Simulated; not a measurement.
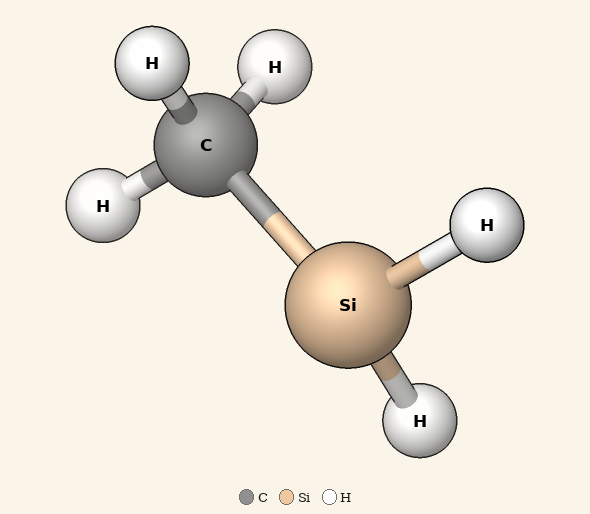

State: neutral, doublet. The geometry was computed by an optimisation with PBE0-D4/def2-TZVP. No frequency run is at hand to confirm it as a minimum. Method: UKS PBE-D4/def2-TZVPP.

What does the calculation give?

The species is CH₅Si (`C[SiH2]`).
- ⟨S²⟩ of the determinant: 0.752
- dispersion correction: −9.1 kJ/mol

Timing: the PBE-D4/def2-TZVPP run behind this (7 atoms in its input) took 1.9 s on 2 threads of Arm Neoverse V2. The host was shared, and the program was a development build.
